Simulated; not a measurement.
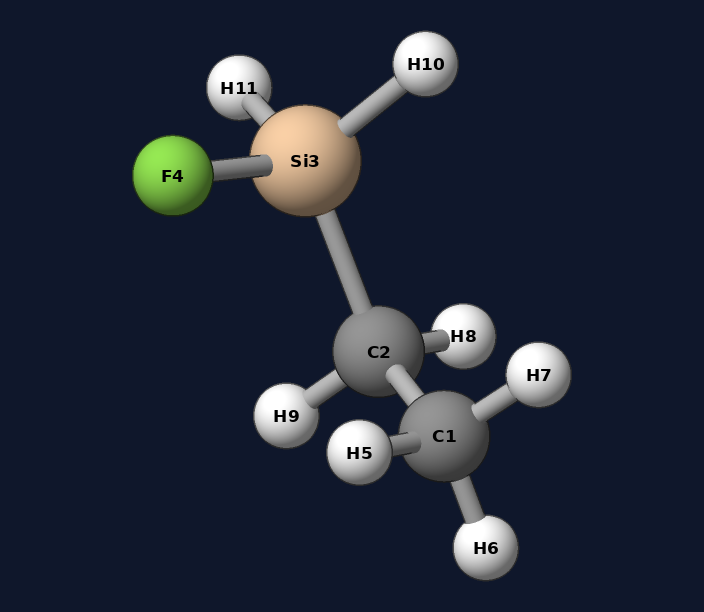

The questions are on Mulliken charges. Computed geometry: PBE-D4/def2-SVP optimisation. No frequency run is at hand to confirm it as a minimum. Method: RKS PBE-D4/def2-SVP.

Give the Mulliken charges atom by atom.

| atom | value (e) |
| --- | --- |
| C1 | −0.05 |
| C2 | −0.29 |
| Si3 | 0.60 |
| F4 | −0.32 |
| H5 | 0.05 |
| H6 | 0.04 |
| H7 | 0.04 |
| H8 | 0.06 |
| H9 | 0.06 |
| H10 | −0.09 |
| H11 | −0.09 |

Mulliken values depend strongly on the basis set and can even reverse the polarity of a bond.

Timing: the run behind this (11 atoms in its input) took 7.5 s on 2 threads of AMD EPYC 7R13. The host was shared with other jobs. The program was a development build.
